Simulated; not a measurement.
EuCl₂: band-structure calculation

- system: EuCl₂ (slab, 3 atoms in the cell)
- method: DFT PBE+U+D3(BJ), scalar-relativistic, plane waves, PAW, Ueff = 6 eV on Eu f, spin-polarised

It belongs to a series of runs on one base structure; here: field of -0.20 V/A along the normal, atoms held. Figures and captions count atoms from 1; the log counts them from 0 in places.

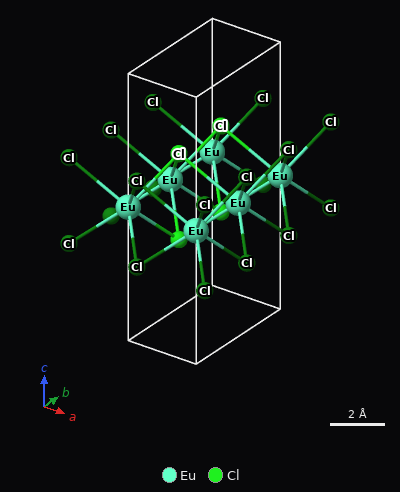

Figure 1. The structure (ball-and-stick view of the 1 × 2 repeat of the cell, with the vacuum cut short, seen slightly off an axis; neighbours outside the cell are drawn fainter). Near neighbours in the crystal (not all of them lie inside the picture): Eu has 6 Cl at 2.91 Å; Cl has 3 Eu at 2.91 Å.

## Input file
```yaml
crystal:
  lattice:
    - [4.1310850107, 0.0, 0.0]
    - [-2.0655425054, 3.5776245645, 0.0]
    - [0.0, 0.0, 32.0]
  atoms:
    - { symbol: Eu, position: [0.0, 0.0, 0.5], spin: 7.56 }
    - { symbol: Cl, position: [0.3333333333, 0.6666666667, 0.5519144452] }
    - { symbol: Cl, position: [0.3333333333, 0.6666666667, 0.4480855548] }
  periodic: [true, true, false]
basis:
  ecutwfc: 420
kpoints:
  mp_grid: { grid: [6, 6, 1] }
  band_path:
    path:
      - [0, 0, 0]
      - [0.5, 0, 0]
      - [0.3333333333333, 0.3333333333333, 0]
      - [0, 0, 0]
    npoints: 8
hamiltonian:
  xc: pbe
  dispersion: d3bj
  hubbard: { sites: [{ species: Eu, l: f, u_eff: 6.0 }] }
scf:
  occupations: { method: gaussian, width: 0.02 }
  lower_state_search: "off"
output:
  forces: true
  stress: true
  eigenvalues: true
  hubbard: { sites: [{ species: Eu, l: f }] }
  populations: true
magnetization:
  spin_polarized: true
efield:
  axis: 3
  amplitude: -0.2
```

Hardware: 4 threads of Arm Neoverse V2, 24 GiB of memory available, shared host.

Launch command:
```bash
dft run input.yaml --threads 4 --pin off --max-ram 10240MiB --backend cpu --events-out ev --progress --plain --runs-dir out
```

## Output
```
Eu: projections on atomic orbitals take those of the free atom [Kr 4d10] 4f7 5s2 5p6 5d0 6s2, of charge +0.00 (hamiltonian.pseudopotentials.projection_atoms); the dataset's partial waves leave at most 1.0e-3 of an orbital's norm unspanned inside its sphere
Cl: projections on atomic orbitals take those of the free atom [Ne] 3s2 3p5, of charge +0.00 (hamiltonian.pseudopotentials.projection_atoms); the dataset's partial waves leave at most 2.1e-7 of an orbital's norm unspanned inside its sphere
Engine: dft, aarch64-unknown-linux-gnu
Pseudopotentials: kind: paw
Pseudopotential: Eu, paw, valence charge 17, recommended cutoff 420 eV (normal), Eu.paw
Pseudopotential: Cl, paw, valence charge 7, recommended cutoff 420 eV (normal), Cl.paw
Functional definition: PBE
  parameter kappa = 0.804
  parameter beta = 0.06672455060314922
  exchange = pbe_x(kappa = kappa, mu = beta*pi^2/3)
  correlation = pbe_c(beta = beta)
Crystal: 3 atoms, lattice volume = 472.943 Å³
Basis set: ecut = 420 eV, 9107 PW (Γ), exchange–correlation on 60×60×432 points (8 copies of the dense FFT grid, shifted against one another)
Bands: 24, of which v1, the nominal top of the filled ones, is band 16 counted from 1 (15 counted from 0)
Symmetry: 6 space group operations
k-points: 7 of 36 (time reversal used)
Non-local potential: Eu, projectors of the file, l = 0: 3, l = 1: 2, l = 2: 2, l = 3: 3
Non-local potential: Cl, projectors of the file, l = 0: 2, l = 1: 2, l = 2: 2
PAW form: soft (Blöchl's): semilocal exchange-correlation on the pseudo side does not see the compensation charge
PAW one-centre angular grid: Eu, 590 points (default); XC on 64 Gauss nodes
PAW one-centre angular grid: Cl, 110 points (default); XC on 64 Gauss nodes
Initial density: superposition of atomic densities (neutral atoms: chi_scale 0, normalization atom, screened)
Starting moments: Σ|m| = 7.56 μB on 1 of 3 sites
Initial wavefunctions: pseudopotential atomic-orbital guess
Functional: x = pbe(κ = 0.804, μ = 0.2195149727645171), c = pbe(β = 0.06672455060314922)
SCF iter   1: F=—  HF=-10930.814217 eV  |F-HF|=—  |Δ(HF+E_count)|=         —  Δρ=9.08e-2 (↑9.08e-2 ↓6.73e-2)  dr2=3.48e0  dr2_m=2.69e1  M=7.000 μB ∫|m|=7.333 μB  β_m=1.00  ethr=3.10e-3  p=-0.081 e·Å  V_vac-E_F(+/−)=6.02/8.52 eV  ⟨swp⟩=11.8  Hψ=2206  notcnv=0
efield: sawtooth ramp at fractional position 0.7812 (placed from the atoms, in the widest stretch of the axis that holds none; the zero of the levels goes with the place), width 0.4375; the density the first Hamiltonian is built on has a dipole p = -0.081 e·Å; `efield.dipole_correction` is off, so that where the cell repeats along the axis the dipole's images put a field D = -3.10e-2 V/Å through it; the planar-averaged density in the ramp window peaks in size at 3.2e-7 e/Å³
preconditioner: auto → none  [insulator: Δε(μ)=4.219 eV  Ē_g=13.234 eV  σ=0.020 eV  W_gap=1.00  n_scr=16 (ndim 8)  ℏωp=9.2 eV  f_vac=0.779  D(μ)=0.00/eV (n_scr^D=0)  ε∞_Penn≈1.5]
SCF iter   2: F=—  HF=-10924.606113 eV  |F-HF|=—  |Δ(HF+E_count)|=    6.21e0  Δρ=1.33e-2 (↑1.33e-2 ↓7.59e-3)  dr2=4.44e-1  dr2_m=4.06e-1  M=7.000 μB ∫|m|=7.189 μB  β_m=1.00  ethr=3.10e-3  p=-0.066 e·Å  V_vac-E_F(+/−)=4.50/7.18 eV  ⟨swp⟩=3.9  Hψ=958  notcnv=0  defer=32
SCF iter   3: F=—  HF=-10927.039619 eV  |F-HF|=—  |Δ(HF+E_count)|=    2.43e0  Δρ=3.73e-3 (↑3.73e-3 ↓1.81e-3)  dr2=7.79e-2  dr2_m=1.08e-2  M=7.000 μB ∫|m|=7.157 μB  β_m=1.00  ethr=1.43e-3  p=-0.069 e·Å  V_vac-E_F(+/−)=4.11/6.75 eV  ⟨swp⟩=4.2  Hψ=886  notcnv=0  defer=31
SCF iter   4: F=—  HF=-10929.841159 eV  |F-HF|=—  |Δ(HF+E_count)|=    2.80e0  Δρ=1.70e-3 (↑1.70e-3 ↓1.68e-3)  dr2=1.46e-2  dr2_m=6.57e-3  M=7.000 μB ∫|m|=7.144 μB  β_m=0.30  ethr=2.51e-4  p=-0.067 e·Å  V_vac-E_F(+/−)=3.93/6.60 eV  ⟨swp⟩=4.2  Hψ=793  notcnv=0  defer=31
SCF iter   5: F=—  HF=-10931.205733 eV  |F-HF|=—  |Δ(HF+E_count)|=    1.36e0  Δρ=1.64e-3 (↑1.27e-3 ↓1.64e-3)  dr2=5.77e-4  dr2_m=9.01e-3  M=7.000 μB ∫|m|=7.134 μB  β_m=0.30  ethr=4.71e-5  p=-0.068 e·Å  V_vac-E_F(+/−)=3.90/6.56 eV  ⟨swp⟩=4.4  Hψ=896  notcnv=0  defer=31
Mixer restart at iter 5: flushing history
spin-set hold released at iteration 5 (site moments contracting): the magnetisation degrees of freedom join the quasi-Newton model from the next iteration; the mixer history was flushed
SCF iter   6: F=—  HF=-10931.809824 eV  |F-HF|=—  |Δ(HF+E_count)|=   6.04e-1  Δρ=1.74e-3 (↑1.09e-3 ↓1.74e-3)  dr2=1.38e-3  dr2_m=8.50e-3  M=7.000 μB ∫|m|=7.131 μB  β_m=0.64  ethr=1.86e-6  p=-0.066 e·Å  V_vac-E_F(+/−)=3.92/6.59 eV  ⟨swp⟩=3.8  Hψ=977  notcnv=0  defer=29
SCF iter   7: F=—  HF=-10932.466052 eV  |F-HF|=—  |Δ(HF+E_count)|=   6.56e-1  Δρ=1.66e-3 (↑1.66e-3 ↓3.61e-4)  dr2=8.98e-3  dr2_m=4.20e-3  M=7.000 μB ∫|m|=7.122 μB  β_m=0.58  ethr=1.86e-6  p=-0.071 e·Å  V_vac-E_F(+/−)=3.83/6.45 eV  ⟨swp⟩=5.8  Hψ=1269  notcnv=0  defer=28
SCF iter   8: F=—  HF=-10932.462716 eV  |F-HF|=—  |Δ(HF+E_count)|=   3.34e-3  Δρ=4.32e-4 (↑2.68e-4 ↓4.32e-4)  dr2=6.03e-4  dr2_m=4.94e-4  M=7.000 μB ∫|m|=7.126 μB  β_m=0.63  ethr=1.86e-6  p=-0.064 e·Å  V_vac-E_F(+/−)=3.93/6.63 eV  ⟨swp⟩=5.1  Hψ=1025  notcnv=0  defer=28
SCF iter   9: F=—  HF=-10932.463442 eV  |F-HF|=—  |Δ(HF+E_count)|=   7.25e-4  Δρ=1.80e-4 (↑1.09e-4 ↓1.80e-4)  dr2=4.90e-4  dr2_m=6.11e-5  M=7.000 μB ∫|m|=7.126 μB  β_m=0.54  ethr=1.86e-6  p=-0.070 e·Å  V_vac-E_F(+/−)=3.93/6.56 eV  ⟨swp⟩=4.0  Hψ=819  notcnv=0  defer=29
SCF iter  10: F=—  HF=-10932.463411 eV  |F-HF|=—  |Δ(HF+E_count)|=   3.03e-5  Δρ=8.03e-5 (↑8.03e-5 ↓7.02e-5)  dr2=1.01e-4  dr2_m=2.00e-5  M=7.000 μB ∫|m|=7.126 μB  β_m=0.47  ethr=1.58e-6  p=-0.065 e·Å  V_vac-E_F(+/−)=3.90/6.60 eV  ⟨swp⟩=4.0  Hψ=714  notcnv=0  defer=29
SCF iter  11: F=—  HF=-10932.463398 eV  |F-HF|=—  |Δ(HF+E_count)|=   1.33e-5  Δρ=3.16e-5 (↑3.16e-5 ↓3.12e-5)  dr2=7.56e-6  dr2_m=3.67e-6  M=7.000 μB ∫|m|=7.126 μB  β_m=0.43  ethr=3.27e-7  p=-0.067 e·Å  V_vac-E_F(+/−)=3.92/6.59 eV  ⟨swp⟩=2.9  Hψ=583  notcnv=0  defer=29
SCF iter  12: F=—  HF=-10932.463493 eV  |F-HF|=—  |Δ(HF+E_count)|=   9.48e-5  Δρ=1.18e-5 (↑8.42e-6 ↓1.18e-5)  dr2=2.19e-7  dr2_m=4.13e-7  M=7.000 μB ∫|m|=7.126 μB  β_m=0.58  ethr=2.44e-8  p=-0.067 e·Å  V_vac-E_F(+/−)=3.91/6.59 eV  ⟨swp⟩=3.2  Hψ=593  notcnv=0  defer=29
iter 13 met the thresholds in force, and the SCF goes on: an eigenvalue changes by 1.25 meV, over its tolerance of 0.50 meV (output.eigenvalues, Limitations)
SCF iter  13: F=-10932.463493 eV  HF=-10932.463493 eV  |F-HF|=5.83e-9  |Δ(HF+E_count)|=   2.35e-7  Δρ=1.99e-6 (↑1.99e-6 ↓1.76e-6)  dr2=1.62e-8  dr2_m=1.24e-8  M=7.000 μB ∫|m|=7.126 μB  β_m=0.54  ethr=3.23e-10  p=-0.067 e·Å  V_vac-E_F(+/−)=3.91/6.59 eV  ⟨swp⟩=27.3  Hψ=3259  notcnv=0
SCF iter  14: F=-10932.463493 eV  HF=-10932.463493 eV  |F-HF|=7.49e-10  |Δ(HF+E_count)|=   3.29e-9  Δρ=5.50e-7 (↑5.50e-7 ↓5.07e-7)  dr2=1.04e-9  dr2_m=8.85e-10  M=7.000 μB ∫|m|=7.126 μB  ethr=5.23e-11  p=-0.067 e·Å  V_vac-E_F(+/−)=3.91/6.59 eV  ⟨swp⟩=4.6  Hψ=1212  notcnv=0
SCF 1 converged in 14 iterations: F = -10932.463493 eV  dr2 = 1.04e-9
  greatest PAW one-centre occupation: 1.000 electrons in one spin orbital (limit 2), on the Eu atom at site 0 (counted from 0), in its partial waves of l = 0
```

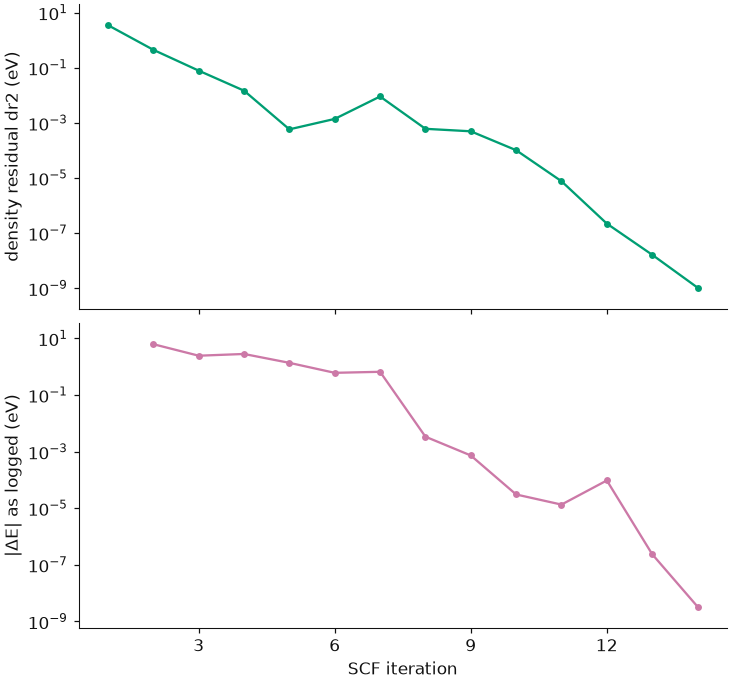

Figure 2. Convergence of the self-consistent field: density residual dr2 and size of the energy change against the SCF iteration. The residual falls unevenly and jumps up by a factor of two or more 2 times on the way down.

```
NSCF: frozen V_eff on 25 k-points
efield: sawtooth ramp at fractional position 0.7812 (kept from the solve that this one continues, or follows in the run), width 0.4375; the density the first Hamiltonian is built on has a dipole p = -0.067 e·Å; `efield.dipole_correction` is off, so that where the cell repeats along the axis the dipole's images put a field D = -2.56e-2 V/Å through it; the planar-averaged density in the ramp window peaks in size at 2.5e-7 e/Å³
SCF converged after 14 iterations
an eigenvalue changed by more than its tolerance at an iteration that met the thresholds in force, so the SCF went on 1 time: the last check found none over its tolerance
Magnetization: 7.0000 μB (19.0000 up, 12.0000 down)
Absolute magnetization: 7.1259 μB (∫|ρ↑−ρ↓|, with the PAW one-centre terms)
Spin contamination: 0.0076 ħ² per cell (⟨S²⟩ above its minimum at these occupations)
Per-site moments (μB) at R_I (Å): [(6.868502896864162, 1.1989788730594846), (-0.024292349118647413, 1.1989788730594846), (-0.02635593054582922, 1.1989788730594846)]
Free energy (F): -10932.463493 eV
Harris-Foulkes:  -10932.463493 eV  (|F-HF|=7.49e-10)
Internal energy: -10932.463493 eV  (E = F + TS)
E sigma→0 (E₀):  -10932.463493 eV
Fermi energy:    -5.305518 eV
Dipole field:    D = -0.025551 V/Å  (p = -0.066781 e·Å, saw-weighted)
Work function:   not extracted (applied field tilts the vacuum); planar V_es + V_field profile in the machine report
Levels:          The Fermi level and band energies are counted from a zero that moves with the ramp; work functions are not
--- Per-component energies (eV) ---
  E_band       = -472.505961
  E_kinetic    = 671.848005
  E_local      = -41399.144489  (includes V_loc(G=0)·N_el)
  E_nonlocal   = 539.685167
  E_hartree    = 20202.505411
  E_xc         = -390.972641
  E_vxc        = -446.212265  (∫ρ·V_xc dr)
  E_hubbard    = 0.089955  (on-site DFT+U / exact-exchange correction)
  E_vhub       = -20.816628  (the Hubbard potential's part of the band-sum identity)
  E_paw        = -7711.605232  (= ΣΔE_a)
  E_vpaw       = -222.863492  (= ΣTr[D̂ρ^β])
  E_aug_tail   = 0.000180  (compensation charges beyond the density's cutoff)
  E_efield     = -0.013356  (sawtooth field / dipole correction)
  E_vefield    = -0.013356  (∫n·V_field dr)
  E_ewald      = 17155.578401
  E_disp       = -0.434892  (pairwise vdW)
  E_smearing   = -0.000000  (= −TS)
  E_closure    = -0.000000  (closes the sum)
  Σ components = -10932.463493   (vs F -10932.463493, Δ=0.00e0)
--- Forces (eV/Å), atoms counted from 1 ---
  atom   1  Eu     0.00000000    -0.00000000    -0.13170163
  atom   2  Cl     0.00000000    -0.00000000     0.06675130
  atom   3  Cl     0.00000000    -0.00000000     0.06494037
  max |Σ_I F_I| component: 9.96e-6 eV/Å
--- 2D stress c σ (N/m, compression-positive) ---
       -0.001808      -0.000000       0.000000
       -0.000000      -0.001808       0.000000
        0.000000       0.000000       0.000000
  P = ½ c Tr σ = -0.0018 N/m
--- Band table (eV; the first three rows and the last of 14) ---
  k-point 0 ↑: bands = ["-45.8367", "-24.8322", "-24.6756", "-24.6756", "-20.9395", "-20.3565", "-10.1399", "-9.0398", "-9.0398", "-8.8866", "-8.8866", "-8.4398", "-7.3645", "-7.2455", "-7.2040", "-7.2040", "-7.0163", "-6.9986", "-6.9986", "-3.1685", "-2.2231", "-1.8125", "-1.8125", "-1.1884"]
  k-point 1 ↑: bands = ["-45.8338", "-24.7963", "-24.7732", "-24.6907", "-20.8369", "-20.3960", "-10.0081", "-9.3056", "-9.0549", "-9.0461", "-8.9045", "-8.3847", "-7.3249", "-7.2800", "-7.2175", "-7.1672", "-7.0934", "-7.0620", "-7.0247", "-3.1465", "-2.0900", "-1.5973", "-1.5527", "-1.3838"]
  k-point 2 ↑: bands = ["-45.8278", "-24.9544", "-24.7221", "-24.7208", "-20.6627", "-20.4638", "-9.9138", "-9.5698", "-9.2790", "-9.1035", "-8.9057", "-8.3746", "-7.3333", "-7.2886", "-7.2342", "-7.2238", "-7.1668", "-7.1085", "-7.0667", "-3.5420", "-1.4202", "-1.0562", "-0.8216", "-0.3908"]
  k-point 6 ↓: bands = ["-42.6764", "-22.9780", "-22.5362", "-22.3321", "-20.5926", "-20.1784", "-9.6232", "-9.5439", "-9.4051", "-9.1325", "-8.7993", "-8.2901", "-2.6713", "-0.8702", "0.5537", "0.5680", "0.7911", "1.6912", "1.8217", "1.9180", "2.0739", "2.7668", "2.9234", "3.0558"]
Occupation matrices written to [file]
--- Löwdin populations: 3 sites ---
  site symbol       q [e]    m [muB]
     0     Eu     16.4321     7.0518
     1     Cl      7.2627    -0.0291
     2     Cl      7.2440    -0.0314
  spilling = 0.001975 (of n_electrons = 31.000000)
--- Occupation matrices: 1 shell (run DFT+U table (all-electron-ortho-atomic); ε = 1.46e-4) ---
  Eu0 f_4F: site group C3v (3m)
  Eu0 f_4F up     Tr n = 6.9844  λ = 0.995 0.998 0.998 0.998 0.998 0.998 0.999  [y(3x2-y2) 1.00 A1(1.00) | 2× xz2 0.50 E(1.00) | 2× z(x2-y2) 0.50 E(1.00) | x(x2-3y2) 1.00 A2(1.00) | z3 1.00 A1(1.00)]
  Eu0 f_4F dn     Tr n = 0.0145  λ = 0.001 0.002 0.002 0.002 0.002 0.003 0.003  [4× x(x2-3y2) 0.25 E(0.50) | z3 1.00 A1(1.00) | 2× z(x2-y2) 0.50 E(1.00)]
  Tr n, λ and their labels are of the run-group-symmetrised matrices; stabiliser: 6 of 12 elements of G0×{1,Θ} (closed), max defect 5.0e-15 at τ = 3.1e-5
```

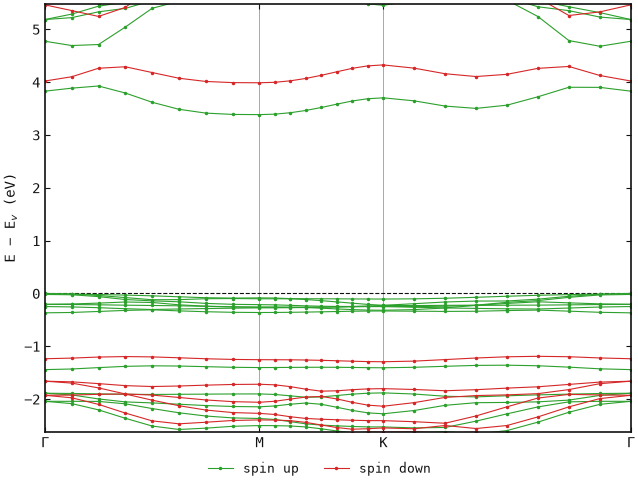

Figure 3. Band structure along Γ–M–K–Γ, with energies from the valence-band top. There is a gap of 3.39 eV on this path, indirect, from Γ to M.

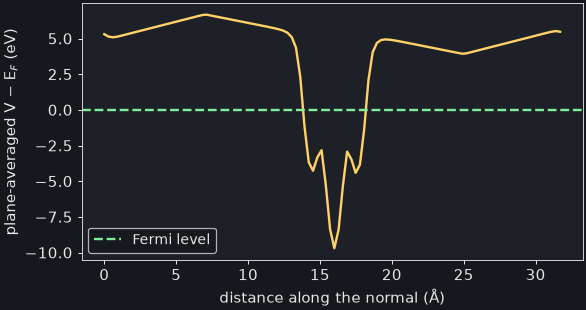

Figure 4. Plane average of the electrostatic potential energy of an electron across the cell, from the Fermi level.

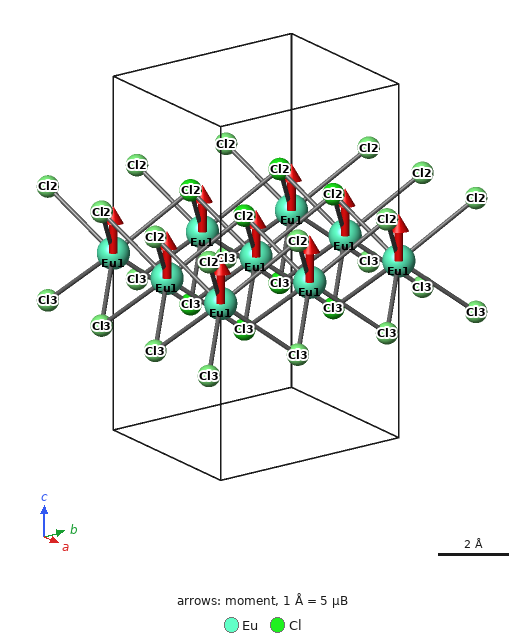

Figure 5. Magnetic moments of the sites as red arrows (ball-and-stick view of the 2 × 2 repeat of the cell, with the vacuum cut short, seen slightly off an axis; neighbours outside the cell are drawn fainter; atoms are numbered from 1 in the order of the input); small moments hardly show. The run is collinear, so the axis drawn is arbitrary. Site moments: Eu1 (6.87 μB). They are counted near the atoms and needn't add up to the moment of the cell.

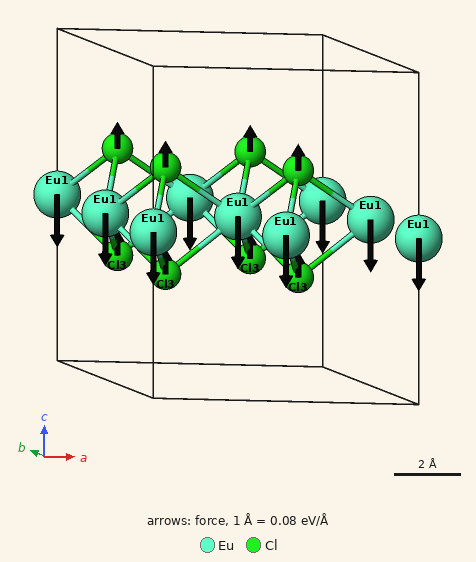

Figure 6. Forces on the atoms as black arrows (ball-and-stick view of the 2 × 2 repeat of the cell, with the vacuum cut short, seen slightly off an axis; atoms are numbered from 1 in the order of the input). The largest act on Eu1 (0.13 eV/Å); Cl2, Cl3 (0.07 eV/Å). The geometry is not a stationary point of this energy.

## Summary

- outcome: converged
- electrons treated: 31
- free energy: −10932.4635 eV
- Fermi energy: −5.306 eV
- gap on the k-point mesh: 3.39 eV
- gap on the band path: 3.39 eV
- net moment of the cell: 7.00 μB
- integrated absolute moment: 7.13 μB
- largest force (length of the vector): 0.132 eV/Å
- wall time: 13 s (CPU time 47 s)
- peak memory: 0.96 GiB

The electronic state found may not be the lowest one. DFT+U on an f shell has many self-consistent states, and spin–orbit coupling is left out here.
